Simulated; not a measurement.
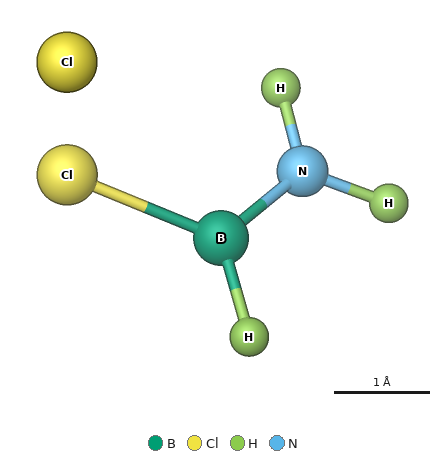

The input geometry (ball-and-stick view, seen at an oblique angle). Bond lengths as drawn: B–Cl 1.79 Å, B–H 1.18 Å, B–N 1.38 Å and H–N 1.00 Å.

Molecular dynamics of BNH3Cl2 (part 1 of 3)

The run: molecular dynamics of BNH3Cl2, multiplicity 2. Method and program: UHF/6-31G*.

It belongs to a series of runs on one base structure; here: dynamics from the highest image of the converged band.

### What the program printed
```
Engine: dft, aarch64-unknown-linux-gnu
Functional definition: HF
  exchange = exact_x
  correlation = 0
804 factors; integrals over basis functions are off by at most 3.0e-4 eV
mean field evaluation 1: about -27202.4228 eV, gradient 1.9e1 eV
mean field evaluation 2: about -27202.4632 eV, gradient 1.9e1 eV
mean field evaluation 4: about -27208.2278 eV, gradient 4.7e0 eV
mean field evaluation 8: about -27208.6012 eV, gradient 3.2e-1 eV
mean field evaluation 16: about -27208.6051 eV, gradient 1.4e-4 eV
mean field evaluation 32: about -27208.5805 eV, gradient 5.5e-2 eV
mean field evaluation 64: about -27208.5768 eV, gradient 1.5e-1 eV
mean field evaluation 96: about -27208.5474 eV, gradient 3.7e-2 eV
mean field evaluation 128: about -27208.5193 eV, gradient 2.0e0 eV
mean field evaluation 160: about -27208.5418 eV, gradient 6.1e-1 eV
mean field -27208.60511147 eV, -999.8977951917 hartree, gradient 4.7e-6 eV, S^2 0.755049; 3 other end points of the search recorded, 0 dependent functions left out
the calculation of the forces begins
reference -27208.60511147 eV, -999.8977951917 hartree; 25, 24 occupied and 49, 50 virtual orbitals, 804 factors
md step     0: t =     0.00 fs  T =   100.0 K  F+E_penalty+E_count = -27208.60511147 eV  E_kin = 0.064630 eV  conserved = -27208.54048147 eV  (266 SCF iters)
these checks for a lower state are left out or cut short: starts, cluster_reference, orbital_swaps, neighbouring_geometries, increment
804 factors; integrals over basis functions are off by at most 3.0e-4 eV
mean field evaluation 192: about -27208.6023 eV, gradient 1.4e-5 eV
mean field -27208.60229262 eV, -999.8976916009 hartree, gradient 3.9e-8 eV, S^2 0.755049; 0 other end points of the search recorded, 0 dependent functions left out
the calculation of the forces begins
reference -27208.60229262 eV, -999.8976916009 hartree; 25, 24 occupied and 49, 50 virtual orbitals, 804 factors
md step     1: t =     0.50 fs  T =    95.8 K  F+E_penalty+E_count = -27208.60229262 eV  E_kin = 0.061892 eV  conserved = -27208.54040048 eV  (93 SCF iters)
[... from here on the SCF iterations and repeated set-up lines of each step are left out, up to the last step ...]
md step     2: t =     1.00 fs  T =    84.8 K  F+E_penalty+E_count = -27208.59506030 eV  E_kin = 0.054834 eV  conserved = -27208.54022609 eV  (93 SCF iters)
md step     3: t =     1.50 fs  T =    71.3 K  F+E_penalty+E_count = -27208.58609430 eV  E_kin = 0.046058 eV  conserved = -27208.54003603 eV  (94 SCF iters)
md step     4: t =     2.00 fs  T =    59.5 K  F+E_penalty+E_count = -27208.57834987 eV  E_kin = 0.038447 eV  conserved = -27208.53990315 eV  (96 SCF iters)
md step     5: t =     2.50 fs  T =    52.7 K  F+E_penalty+E_count = -27208.57391137 eV  E_kin = 0.034041 eV  conserved = -27208.53986994 eV  (96 SCF iters)
md step     6: t =     3.00 fs  T =    51.6 K  F+E_penalty+E_count = -27208.57330991 eV  E_kin = 0.033371 eV  conserved = -27208.53993899 eV  (96 SCF iters)
md step     7: t =     3.50 fs  T =    54.8 K  F+E_penalty+E_count = -27208.57547870 eV  E_kin = 0.035404 eV  conserved = -27208.54007441 eV  (90 SCF iters)
md step     8: t =     4.00 fs  T =    59.0 K  F+E_penalty+E_count = -27208.57832367 eV  E_kin = 0.038110 eV  conserved = -27208.54021408 eV  (90 SCF iters)
md step     9: t =     4.50 fs  T =    61.0 K  F+E_penalty+E_count = -27208.57970426 eV  E_kin = 0.039412 eV  conserved = -27208.54029258 eV  (91 SCF iters)
md step    10: t =     5.00 fs  T =    59.1 K  F+E_penalty+E_count = -27208.57844813 eV  E_kin = 0.038176 eV  conserved = -27208.54027212 eV  (92 SCF iters)
md step    11: t =     5.50 fs  T =    53.8 K  F+E_penalty+E_count = -27208.57491394 eV  E_kin = 0.034745 eV  conserved = -27208.54016904 eV  (92 SCF iters)
md step    12: t =     6.00 fs  T =    47.4 K  F+E_penalty+E_count = -27208.57071740 eV  E_kin = 0.030666 eV  conserved = -27208.54005190 eV  (89 SCF iters)
md step    13: t =     6.50 fs  T =    42.8 K  F+E_penalty+E_count = -27208.56767561 eV  E_kin = 0.027676 eV  conserved = -27208.53999952 eV  (86 SCF iters)
md step    14: t =     7.00 fs  T =    41.1 K  F+E_penalty+E_count = -27208.56661749 eV  E_kin = 0.026575 eV  conserved = -27208.54004233 eV  (86 SCF iters)
md step    15: t =     7.50 fs  T =    41.4 K  F+E_penalty+E_count = -27208.56692441 eV  E_kin = 0.026786 eV  conserved = -27208.54013887 eV  (85 SCF iters)
md step    16: t =     8.00 fs  T =    41.7 K  F+E_penalty+E_count = -27208.56714268 eV  E_kin = 0.026932 eV  conserved = -27208.54021103 eV  (91 SCF iters)
md step    17: t =     8.50 fs  T =    40.2 K  F+E_penalty+E_count = -27208.56615474 eV  E_kin = 0.025950 eV  conserved = -27208.54020488 eV  (87 SCF iters)
md step    18: t =     9.00 fs  T =    37.0 K  F+E_penalty+E_count = -27208.56401446 eV  E_kin = 0.023891 eV  conserved = -27208.54012337 eV  (82 SCF iters)
md step    19: t =     9.50 fs  T =    33.9 K  F+E_penalty+E_count = -27208.56193103 eV  E_kin = 0.021915 eV  conserved = -27208.54001562 eV  (86 SCF iters)
md step    20: t =    10.00 fs  T =    33.4 K  F+E_penalty+E_count = -27208.56153851 eV  E_kin = 0.021597 eV  conserved = -27208.53994163 eV  (85 SCF iters)
md step    21: t =    10.50 fs  T =    37.2 K  F+E_penalty+E_count = -27208.56396997 eV  E_kin = 0.024029 eV  conserved = -27208.53994119 eV  (91 SCF iters)
md step    22: t =    11.00 fs  T =    45.2 K  F+E_penalty+E_count = -27208.56922035 eV  E_kin = 0.029200 eV  conserved = -27208.54002059 eV  (91 SCF iters)
md step    23: t =    11.50 fs  T =    55.5 K  F+E_penalty+E_count = -27208.57603279 eV  E_kin = 0.035879 eV  conserved = -27208.54015383 eV  (92 SCF iters)
md step    24: t =    12.00 fs  T =    65.0 K  F+E_penalty+E_count = -27208.58230570 eV  E_kin = 0.042013 eV  conserved = -27208.54029223 eV  (93 SCF iters)
md step    25: t =    12.50 fs  T =    70.4 K  F+E_penalty+E_count = -27208.58587025 eV  E_kin = 0.045492 eV  conserved = -27208.54037848 eV  (83 SCF iters)
md step    26: t =    13.00 fs  T =    69.7 K  F+E_penalty+E_count = -27208.58540307 eV  E_kin = 0.045038 eV  conserved = -27208.54036551 eV  (85 SCF iters)
md step    27: t =    13.50 fs  T =    63.3 K  F+E_penalty+E_count = -27208.58115523 eV  E_kin = 0.040914 eV  conserved = -27208.54024095 eV  (49 SCF iters)
md step    28: t =    14.00 fs  T =    54.3 K  F+E_penalty+E_count = -27208.57511425 eV  E_kin = 0.035067 eV  conserved = -27208.54004685 eV  (83 SCF iters)
md step    29: t =    14.50 fs  T =    47.1 K  F+E_penalty+E_count = -27208.57031740 eV  E_kin = 0.030444 eV  conserved = -27208.53987363 eV  (88 SCF iters)
md step    30: t =    15.00 fs  T =    45.8 K  F+E_penalty+E_count = -27208.56944661 eV  E_kin = 0.029632 eV  conserved = -27208.53981482 eV  (87 SCF iters)
md step    31: t =    15.50 fs  T =    51.8 K  F+E_penalty+E_count = -27208.57340589 eV  E_kin = 0.033500 eV  conserved = -27208.53990571 eV  (84 SCF iters)
md step    32: t =    16.00 fs  T =    63.0 K  F+E_penalty+E_count = -27208.58079238 eV  E_kin = 0.040696 eV  conserved = -27208.54009638 eV  (83 SCF iters)
md step    33: t =    16.50 fs  T =    74.8 K  F+E_penalty+E_count = -27208.58865139 eV  E_kin = 0.048365 eV  conserved = -27208.54028615 eV  (88 SCF iters)
md step    34: t =    17.00 fs  T =    83.0 K  F+E_penalty+E_count = -27208.59400916 eV  E_kin = 0.053621 eV  conserved = -27208.54038856 eV  (88 SCF iters)
md step    35: t =    17.50 fs  T =    84.9 K  F+E_penalty+E_count = -27208.59521530 eV  E_kin = 0.054840 eV  conserved = -27208.54037481 eV  (85 SCF iters)
md step    36: t =    18.00 fs  T =    80.7 K  F+E_penalty+E_count = -27208.59242335 eV  E_kin = 0.052150 eV  conserved = -27208.54027319 eV  (84 SCF iters)
md step    37: t =    18.50 fs  T =    72.8 K  F+E_penalty+E_count = -27208.58718447 eV  E_kin = 0.047044 eV  conserved = -27208.54014021 eV  (87 SCF iters)
md step    38: t =    19.00 fs  T =    64.3 K  F+E_penalty+E_count = -27208.58157246 eV  E_kin = 0.041542 eV  conserved = -27208.54003079 eV  (90 SCF iters)
md step    39: t =    19.50 fs  T =    57.8 K  F+E_penalty+E_count = -27208.57731220 eV  E_kin = 0.037332 eV  conserved = -27208.53997973 eV  (90 SCF iters)
md step    40: t =    20.00 fs  T =    54.5 K  F+E_penalty+E_count = -27208.57521493 eV  E_kin = 0.035219 eV  conserved = -27208.53999635 eV  (90 SCF iters)
md step    41: t =    20.50 fs  T =    54.1 K  F+E_penalty+E_count = -27208.57502884 eV  E_kin = 0.034964 eV  conserved = -27208.54006484 eV  (91 SCF iters)
md step    42: t =    21.00 fs  T =    55.0 K  F+E_penalty+E_count = -27208.57569993 eV  E_kin = 0.035552 eV  conserved = -27208.54014837 eV  (92 SCF iters)
md step    43: t =    21.50 fs  T =    55.3 K  F+E_penalty+E_count = -27208.57596244 eV  E_kin = 0.035762 eV  conserved = -27208.54020071 eV  (91 SCF iters)
md step    44: t =    22.00 fs  T =    54.0 K  F+E_penalty+E_count = -27208.57505698 eV  E_kin = 0.034869 eV  conserved = -27208.54018817 eV  (83 SCF iters)
md step    45: t =    22.50 fs  T =    51.2 K  F+E_penalty+E_count = -27208.57322116 eV  E_kin = 0.033105 eV  conserved = -27208.54011639 eV  (82 SCF iters)
md step    46: t =    23.00 fs  T =    48.8 K  F+E_penalty+E_count = -27208.57157087 eV  E_kin = 0.031534 eV  conserved = -27208.54003662 eV  (88 SCF iters)
md step    47: t =    23.50 fs  T =    48.4 K  F+E_penalty+E_count = -27208.57130602 eV  E_kin = 0.031291 eV  conserved = -27208.54001504 eV  (89 SCF iters)
md step    48: t =    24.00 fs  T =    50.5 K  F+E_penalty+E_count = -27208.57272167 eV  E_kin = 0.032642 eV  conserved = -27208.54007967 eV  (83 SCF iters)
md step    49: t =    24.50 fs  T =    53.6 K  F+E_penalty+E_count = -27208.57480372 eV  E_kin = 0.034611 eV  conserved = -27208.54019239 eV  (79 SCF iters)
md step    50: t =    25.00 fs  T =    55.0 K  F+E_penalty+E_count = -27208.57580936 eV  E_kin = 0.035534 eV  conserved = -27208.54027533 eV  (89 SCF iters)
md step    51: t =    25.50 fs  T =    52.9 K  F+E_penalty+E_count = -27208.57444196 eV  E_kin = 0.034173 eV  conserved = -27208.54026876 eV  (93 SCF iters)
md step    52: t =    26.00 fs  T =    47.3 K  F+E_penalty+E_count = -27208.57076939 eV  E_kin = 0.030600 eV  conserved = -27208.54016902 eV  (93 SCF iters)
md step    53: t =    26.50 fs  T =    40.6 K  F+E_penalty+E_count = -27208.56629538 eV  E_kin = 0.026270 eV  conserved = -27208.54002573 eV  (93 SCF iters)
md step    54: t =    27.00 fs  T =    36.1 K  F+E_penalty+E_count = -27208.56321459 eV  E_kin = 0.023306 eV  conserved = -27208.53990825 eV  (88 SCF iters)
md step    55: t =    27.50 fs  T =    36.3 K  F+E_penalty+E_count = -27208.56334232 eV  E_kin = 0.023472 eV  conserved = -27208.53987040 eV  (89 SCF iters)
md step    56: t =    28.00 fs  T =    42.3 K  F+E_penalty+E_count = -27208.56726624 eV  E_kin = 0.027336 eV  conserved = -27208.53993040 eV  (86 SCF iters)
md step    57: t =    28.50 fs  T =    52.6 K  F+E_penalty+E_count = -27208.57404948 eV  E_kin = 0.033981 eV  conserved = -27208.54006833 eV  (90 SCF iters)
md step    58: t =    29.00 fs  T =    63.9 K  F+E_penalty+E_count = -27208.58154084 eV  E_kin = 0.041306 eV  conserved = -27208.54023510 eV  (256 SCF iters)
md step    59: t =    29.50 fs  T =    72.4 K  F+E_penalty+E_count = -27208.58715526 eV  E_kin = 0.046788 eV  conserved = -27208.54036708 eV  (95 SCF iters)
md step    60: t =    30.00 fs  T =    75.0 K  F+E_penalty+E_count = -27208.58888157 eV  E_kin = 0.048476 eV  conserved = -27208.54040582 eV  (96 SCF iters)
md step    61: t =    30.50 fs  T =    71.0 K  F+E_penalty+E_count = -27208.58618877 eV  E_kin = 0.045865 eV  conserved = -27208.54032345 eV  (96 SCF iters)
md step    62: t =    31.00 fs  T =    62.3 K  F+E_penalty+E_count = -27208.58042833 eV  E_kin = 0.040282 eV  conserved = -27208.54014611 eV  (94 SCF iters)
md step    63: t =    31.50 fs  T =    53.3 K  F+E_penalty+E_count = -27208.57439191 eV  E_kin = 0.034437 eV  conserved = -27208.53995502 eV  (89 SCF iters)
md step    64: t =    32.00 fs  T =    48.3 K  F+E_penalty+E_count = -27208.57104383 eV  E_kin = 0.031195 eV  conserved = -27208.53984899 eV  (90 SCF iters)
md step    65: t =    32.50 fs  T =    49.7 K  F+E_penalty+E_count = -27208.57201831 eV  E_kin = 0.032135 eV  conserved = -27208.53988299 eV  (95 SCF iters)
md step    66: t =    33.00 fs  T =    56.9 K  F+E_penalty+E_count = -27208.57679604 eV  E_kin = 0.036766 eV  conserved = -27208.54003018 eV  (90 SCF iters)
md step    67: t =    33.50 fs  T =    66.4 K  F+E_penalty+E_count = -27208.58311099 eV  E_kin = 0.042908 eV  conserved = -27208.54020250 eV  (97 SCF iters)
md step    68: t =    34.00 fs  T =    74.2 K  F+E_penalty+E_count = -27208.58828239 eV  E_kin = 0.047971 eV  conserved = -27208.54031169 eV  (94 SCF iters)
md step    69: t =    34.50 fs  T =    77.7 K  F+E_penalty+E_count = -27208.59056758 eV  E_kin = 0.050248 eV  conserved = -27208.54032002 eV  (95 SCF iters)
md step    70: t =    35.00 fs  T =    76.6 K  F+E_penalty+E_count = -27208.58976735 eV  E_kin = 0.049519 eV  conserved = -27208.54024836 eV  (96 SCF iters)
md step    71: t =    35.50 fs  T =    72.4 K  F+E_penalty+E_count = -27208.58693608 eV  E_kin = 0.046787 eV  conserved = -27208.54014929 eV  (96 SCF iters)
md step    72: t =    36.00 fs  T =    67.3 K  F+E_penalty+E_count = -27208.58358367 eV  E_kin = 0.043511 eV  conserved = -27208.54007294 eV  (96 SCF iters)
md step    73: t =    36.50 fs  T =    63.2 K  F+E_penalty+E_count = -27208.58089195 eV  E_kin = 0.040846 eV  conserved = -27208.54004597 eV  (97 SCF iters)
md step    74: t =    37.00 fs  T =    60.7 K  F+E_penalty+E_count = -27208.57928356 eV  E_kin = 0.039216 eV  conserved = -27208.54006804 eV  (97 SCF iters)
md step    75: t =    37.50 fs  T =    59.3 K  F+E_penalty+E_count = -27208.57841756 eV  E_kin = 0.038299 eV  conserved = -27208.54011832 eV  (90 SCF iters)
md step    76: t =    38.00 fs  T =    57.8 K  F+E_penalty+E_count = -27208.57751935 eV  E_kin = 0.037355 eV  conserved = -27208.54016463 eV  (97 SCF iters)
md step    77: t =    38.50 fs  T =    55.3 K  F+E_penalty+E_count = -27208.57589283 eV  E_kin = 0.035718 eV  conserved = -27208.54017459 eV  (95 SCF iters)
md step    78: t =    39.00 fs  T =    51.5 K  F+E_penalty+E_count = -27208.57342256 eV  E_kin = 0.033291 eV  conserved = -27208.54013154 eV  (95 SCF iters)
md step    79: t =    39.50 fs  T =    47.6 K  F+E_penalty+E_count = -27208.57081115 eV  E_kin = 0.030760 eV  conserved = -27208.54005133 eV  (78 SCF iters)
md step    80: t =    40.00 fs  T =    45.4 K  F+E_penalty+E_count = -27208.56930914 eV  E_kin = 0.029325 eV  conserved = -27208.53998429 eV  (95 SCF iters)
md step    81: t =    40.50 fs  T =    46.3 K  F+E_penalty+E_count = -27208.56993376 eV  E_kin = 0.029945 eV  conserved = -27208.53998866 eV  (94 SCF iters)
md step    82: t =    41.00 fs  T =    50.3 K  F+E_penalty+E_count = -27208.57259866 eV  E_kin = 0.032514 eV  conserved = -27208.54008465 eV  (94 SCF iters)
md step    83: t =    41.50 fs  T =    55.1 K  F+E_penalty+E_count = -27208.57583109 eV  E_kin = 0.035603 eV  conserved = -27208.54022803 eV  (94 SCF iters)
md step    84: t =    42.00 fs  T =    57.4 K  F+E_penalty+E_count = -27208.57744949 eV  E_kin = 0.037116 eV  conserved = -27208.54033384 eV  (93 SCF iters)
md step    85: t =    42.50 fs  T =    54.9 K  F+E_penalty+E_count = -27208.57584709 eV  E_kin = 0.035514 eV  conserved = -27208.54033357 eV  (94 SCF iters)
md step    86: t =    43.00 fs  T =    47.7 K  F+E_penalty+E_count = -27208.57102918 eV  E_kin = 0.030809 eV  conserved = -27208.54022043 eV  (87 SCF iters)
md step    87: t =    43.50 fs  T =    38.2 K  F+E_penalty+E_count = -27208.56472676 eV  E_kin = 0.024677 eV  conserved = -27208.54004991 eV  (83 SCF iters)
md step    88: t =    44.00 fs  T =    30.4 K  F+E_penalty+E_count = -27208.55956260 eV  E_kin = 0.019659 eV  conserved = -27208.53990317 eV  (88 SCF iters)
md step    89: t =    44.50 fs  T =    27.8 K  F+E_penalty+E_count = -27208.55780848 eV  E_kin = 0.017965 eV  conserved = -27208.53984344 eV  (92 SCF iters)
md step    90: t =    45.00 fs  T =    31.7 K  F+E_penalty+E_count = -27208.56039796 eV  E_kin = 0.020507 eV  conserved = -27208.53989073 eV  (95 SCF iters)
md step    91: t =    45.50 fs  T =    41.1 K  F+E_penalty+E_count = -27208.56659854 eV  E_kin = 0.026577 eV  conserved = -27208.54002116 eV  (92 SCF iters)
md step    92: t =    46.00 fs  T =    52.9 K  F+E_penalty+E_count = -27208.57437216 eV  E_kin = 0.034190 eV  conserved = -27208.54018241 eV  (93 SCF iters)
md step    93: t =    46.50 fs  T =    63.3 K  F+E_penalty+E_count = -27208.58119501 eV  E_kin = 0.040881 eV  conserved = -27208.54031364 eV  (85 SCF iters)
md step    94: t =    47.00 fs  T =    69.1 K  F+E_penalty+E_count = -27208.58501956 eV  E_kin = 0.044655 eV  conserved = -27208.54036459 eV  (91 SCF iters)
md step    95: t =    47.50 fs  T =    69.2 K  F+E_penalty+E_count = -27208.58506224 eV  E_kin = 0.044748 eV  conserved = -27208.54031419 eV  (93 SCF iters)
md step    96: t =    48.00 fs  T =    64.9 K  F+E_penalty+E_count = -27208.58211936 eV  E_kin = 0.041935 eV  conserved = -27208.54018479 eV  (96 SCF iters)
md step    97: t =    48.50 fs  T =    59.0 K  F+E_penalty+E_count = -27208.57820173 eV  E_kin = 0.038162 eV  conserved = -27208.54003947 eV  (96 SCF iters)
md step    98: t =    49.00 fs  T =    55.1 K  F+E_penalty+E_count = -27208.57555034 eV  E_kin = 0.035597 eV  conserved = -27208.53995322 eV  (96 SCF iters)
md step    99: t =    49.50 fs  T =    55.0 K  F+E_penalty+E_count = -27208.57549851 eV  E_kin = 0.035533 eV  conserved = -27208.53996562 eV  (96 SCF iters)
md step   100: t =    50.00 fs  T =    58.5 K  F+E_penalty+E_count = -27208.57787664 eV  E_kin = 0.037823 eV  conserved = -27208.54005349 eV  (96 SCF iters)
md step   101: t =    50.50 fs  T =    63.8 K  F+E_penalty+E_count = -27208.58135613 eV  E_kin = 0.041206 eV  conserved = -27208.54015006 eV  (90 SCF iters)
md step   102: t =    51.00 fs  T =    68.5 K  F+E_penalty+E_count = -27208.58444867 eV  E_kin = 0.044253 eV  conserved = -27208.54019608 eV  (95 SCF iters)
md step   103: t =    51.50 fs  T =    71.5 K  F+E_penalty+E_count = -27208.58640527 eV  E_kin = 0.046226 eV  conserved = -27208.54017954 eV  (90 SCF iters)
md step   104: t =    52.00 fs  T =    73.2 K  F+E_penalty+E_count = -27208.58742183 eV  E_kin = 0.047288 eV  conserved = -27208.54013397 eV  (93 SCF iters)
md step   105: t =    52.50 fs  T =    74.3 K  F+E_penalty+E_count = -27208.58815510 eV  E_kin = 0.048050 eV  conserved = -27208.54010555 eV  (94 SCF iters)
md step   106: t =    53.00 fs  T =    75.7 K  F+E_penalty+E_count = -27208.58903084 eV  E_kin = 0.048912 eV  conserved = -27208.54011920 eV  (89 SCF iters)
md step   107: t =    53.50 fs  T =    76.9 K  F+E_penalty+E_count = -27208.58985407 eV  E_kin = 0.049687 eV  conserved = -27208.54016691 eV  (94 SCF iters)
md step   108: t =    54.00 fs  T =    76.9 K  F+E_penalty+E_count = -27208.58990881 eV  E_kin = 0.049689 eV  conserved = -27208.54022003 eV  (95 SCF iters)
md step   109: t =    54.50 fs  T =    74.5 K  F+E_penalty+E_count = -27208.58838805 eV  E_kin = 0.048140 eV  conserved = -27208.54024839 eV  (95 SCF iters)
md step   110: t =    55.00 fs  T =    69.1 K  F+E_penalty+E_count = -27208.58486972 eV  E_kin = 0.044637 eV  conserved = -27208.54023231 eV  (88 SCF iters)
md step   111: t =    55.50 fs  T =    61.1 K  F+E_penalty+E_count = -27208.57963101 eV  E_kin = 0.039463 eV  conserved = -27208.54016849 eV  (93 SCF iters)
md step   112: t =    56.00 fs  T =    52.0 K  F+E_penalty+E_count = -27208.57370378 eV  E_kin = 0.033632 eV  conserved = -27208.54007163 eV  (92 SCF iters)
md step   113: t =    56.50 fs  T =    44.3 K  F+E_penalty+E_count = -27208.56863204 eV  E_kin = 0.028656 eV  conserved = -27208.53997561 eV  (82 SCF iters)
```

The run behind this (7 atoms in its input) needed 9.5 min of wall time on one thread of Arm Neoverse V1, with a peak memory of 0.19 GiB. The command was `dft run input.yaml --threads 1 --pin off --max-ram 2048MiB --backend cpu --events-out ev --progress --plain --runs-dir out`. The host was shared with other jobs. The program was a development build.
